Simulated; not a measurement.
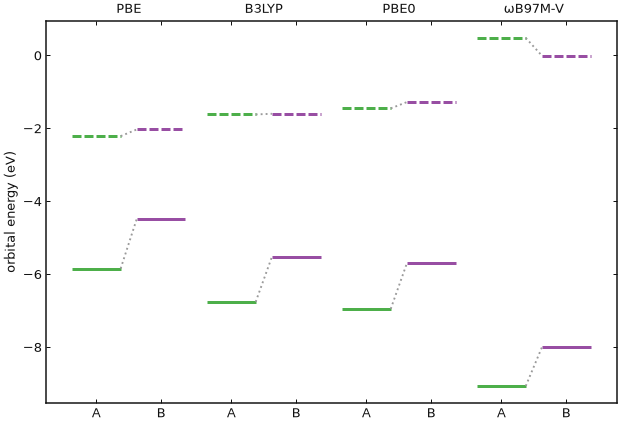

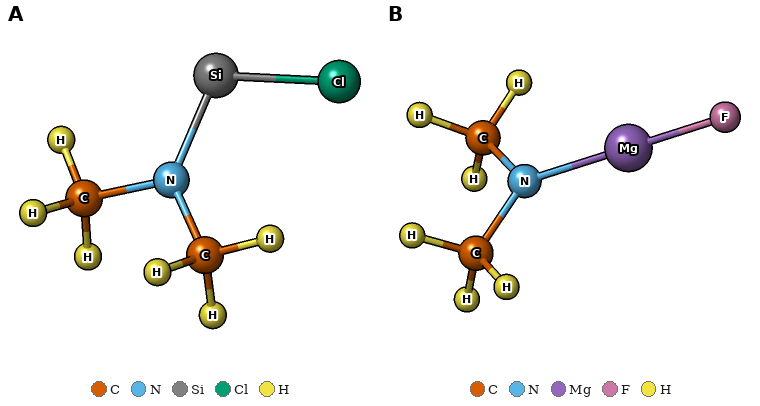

One change: A, C₂H₆ClNSi (SMILES CN(C)[Si]Cl), becomes B, C₂H₆FMgN (SMILES C[N](C)[Mg][F]). SiCl (bound through Si) on N is replaced by MgF (bound through Mg). HOMO (solid) and LUMO (dashed) computed in def2-TZVPP at PBE0-D4/def2-TZVP geometries, both minima by their frequencies, gas phase. Empty levels above zero depend strongly on the basis.

### What does the change do to HOMO and LUMO?

PBE: the HOMO rises by 1.37 eV, the LUMO rises by 0.19 eV, and the separation goes from 3.63 to 2.44 eV. B3LYP: the HOMO rises by 1.23 eV, the LUMO rises by 0.02 eV, and the separation goes from 5.14 to 3.92 eV. PBE0: the HOMO rises by 1.25 eV, the LUMO rises by 0.17 eV, and the separation goes from 5.50 to 4.42 eV. ωB97M-V: the HOMO rises by 1.07 eV, the LUMO falls by 0.49 eV, and the separation goes from 9.55 to 7.99 eV.

### Do the functionals agree on the effect?

Not on every direction; the HOMO shift lies between 1.07 and 1.37 eV and the LUMO shift between −0.49 and 0.19 eV, while the separations themselves differ by up to 5.9 eV between functionals.

Known limits of this run: one conformer of each flexible molecule.
